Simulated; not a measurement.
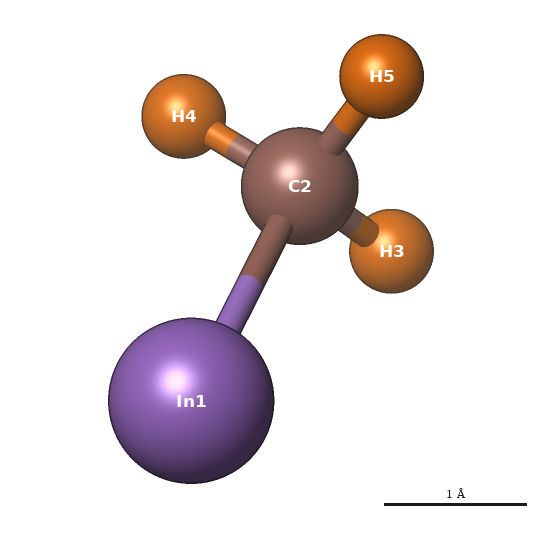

Orthographic view with a scale bar. The computed structure is the end point of a PBE0-D4/def2-TZVP optimisation.

Write Cartesian coordinates in Å in the frame of the picture: x to the right, y up, z towards the viewer, origin at the mean of the atomic positions.

```xyz
5
CH3In
In  -0.70  -1.38   1.31
C    0.07   0.14  -0.14
H    0.72  -0.32  -0.89
H   -0.75   0.64  -0.67
H    0.65   0.92   0.37
```

The PBE0-D4/def2-TZVP relaxation behind this (5 atoms in its input) took 2 s of wall time on 4 threads of Arm Neoverse V1. The host was shared with other jobs. The program was a development build.
